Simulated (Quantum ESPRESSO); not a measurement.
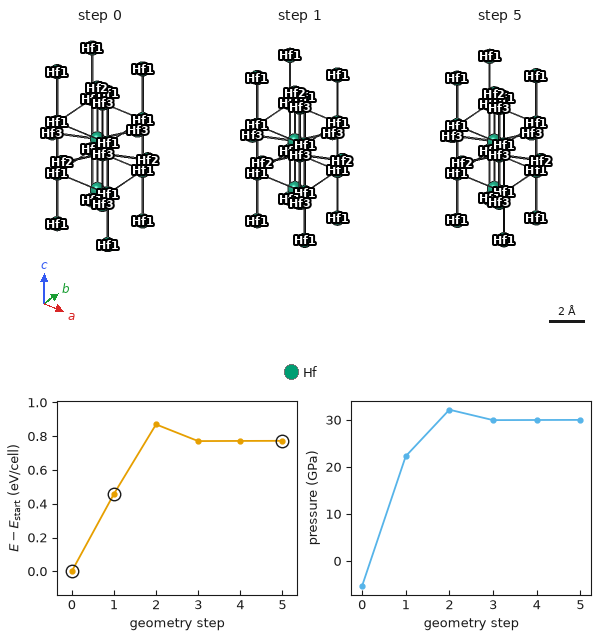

Frames of a relaxation of solid Hf (a generated structure, set up in P6/mmm), marked on the history of the run. Style: ball-and-stick. Shown: the cell of the calculation, slightly off an axis.

The run lets cell and atoms move.

These are results of Quantum ESPRESSO 7.5, Kohn-Sham DFT of a periodic cell, LDA, GBRV 1.5 LDA, not measurements.

The input:
```
&CONTROL
  calculation = 'vc-relax'
  prefix = 'pwscf'
  outdir = './tmp'
  pseudo_dir = './pseudo'
  tprnfor = .true.
  tstress = .true.
  disk_io = 'low'
  nstep = 40
  forc_conv_thr = 0.0004
  etot_conv_thr = 1d-05
/
&SYSTEM
  ibrav = 0
  nat = 3
  ntyp = 1
  ecutwfc = 45
  ecutrho = 360
  nbnd = 26
  occupations = 'smearing'
  smearing = 'gaussian'
  degauss = 0.00734986
/
&ELECTRONS
  conv_thr = 6d-10
  electron_maxstep = 120
  mixing_beta = 0.5
/
&IONS
  ion_dynamics = 'bfgs'
/
&CELL
  cell_dynamics = 'bfgs'
  press = 300
  press_conv_thr = 0.3
/
ATOMIC_SPECIES
Hf   178.4900 hf_lda_v1.uspp.F.UPF
CELL_PARAMETERS angstrom
   4.9500000000    0.0000000000    0.0000000000
  -2.4750000000    4.2868257487    0.0000000000
   0.0000000000    0.0000000000    3.0600000000
ATOMIC_POSITIONS crystal
Hf     0.0000000000    0.0000000000    0.0000000000
Hf     0.3333333333    0.6666666667    0.5000000000
Hf     0.6666666667    0.3333333333    0.5000000000
K_POINTS automatic
14 14 19 0 0 0
```

Run as
```bash
OMP_NUM_THREADS=1 pw.x -in pw.in > pw.out
```

Describe the path.

No atom moves by more than 0.005 Å relative to the cell. The volume changes by −19.9 %, with a = b 4.950 → 4.581 Å (−7.5 %), c 3.060 → 2.861 Å (−6.5 %). Near-neighbour distances that change, for instance: Hf1–Hf2 3.242 → 3.007 Å, Hf2–Hf3 2.858 → 2.645 Å, Hf1–Hf1 3.060 → 2.861 Å. The space group stays P6/mmm (No. 191). Over 5 geometry steps the energy rises by 0.773 eV per cell of the calculation. With the target pressure of 30 GPa, the enthalpy E + pV changes by −1.651 eV per cell of the calculation. All forces vanish by symmetry, so only the cell relaxes. The pressure goes from −5.30 to 30.00 GPa. The run took 12 min on 1 thread of Intel(R) Xeon(R) 6975P-C (Granite Rapids), with other jobs on the host, peak memory 0.6 GiB. From step 0 to 1: volume −16.9 %, energy +0.458 eV per cell of the calculation. From step 1 to 5: volume −3.6 %, energy +0.315 eV per cell of the calculation.

| step | E − E(0), meV/atom | pressure, GPa | volume, Å³/atom |
| --- | --- | --- | --- |
| 0 | 0.00 | -5.30 | 21.644 |
| 1 | 152.73 | 22.28 | 17.977 |
| 2 | 290.07 | 32.17 | 17.163 |
| 3 | 257.12 | 29.95 | 17.332 |
| 4 | 257.42 | 29.98 | 17.330 |
| 5 | 257.62 | 30.00 | 17.329 |
